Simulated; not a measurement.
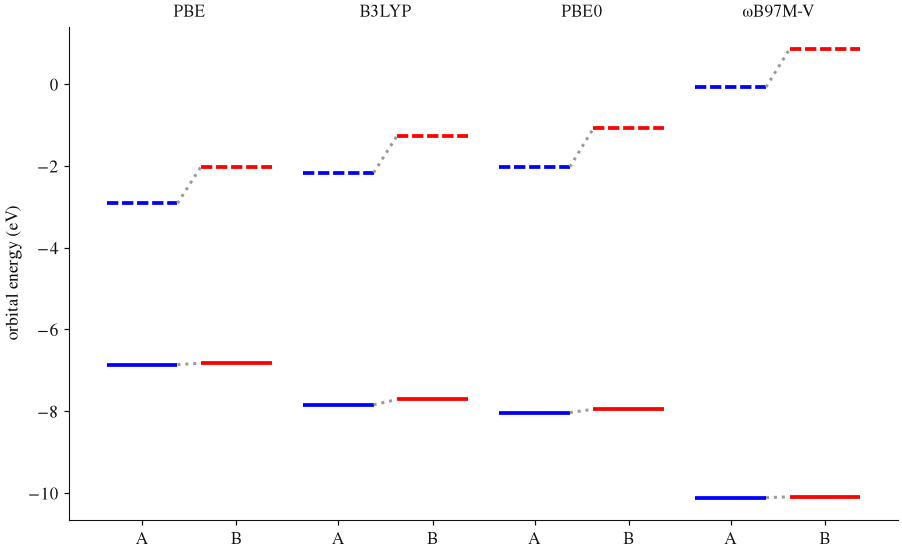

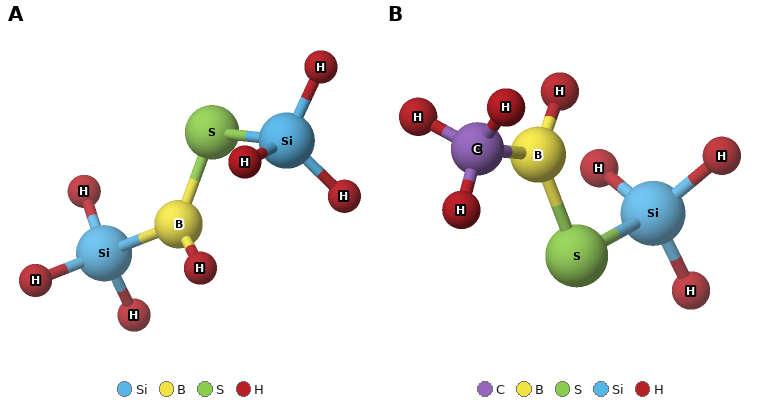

One change: A, BSi₂H₇S (SMILES [SiH3]BS[SiH3]), becomes B, CH₇BSSi (SMILES CBS[SiH3]). SiH₃ on B is replaced by CH₃. HOMO (solid) and LUMO (dashed) computed in def2-TZVPP at PBE0-D4/def2-TZVP geometries, both minima by their frequencies, gas phase. Empty levels above zero depend strongly on the basis.

### What does the change do to HOMO and LUMO?

PBE: the HOMO rises by 0.04 eV, the LUMO rises by 0.90 eV, and the separation goes from 3.95 to 4.81 eV. B3LYP: the HOMO rises by 0.13 eV, the LUMO rises by 0.91 eV, and the separation goes from 5.68 to 6.45 eV. PBE0: the HOMO rises by 0.08 eV, the LUMO rises by 0.94 eV, and the separation goes from 6.01 to 6.87 eV. ωB97M-V: the HOMO rises by 0.02 eV, the LUMO rises by 0.93 eV, and the separation goes from 10.04 to 10.95 eV.

### Do the functionals agree on the effect?

They agree on the direction for both levels; the HOMO shift lies between 0.02 and 0.13 eV and the LUMO shift between 0.90 and 0.94 eV, while the separations themselves differ by up to 6.1 eV between functionals.

Known limits of this run: one conformer of each flexible molecule.
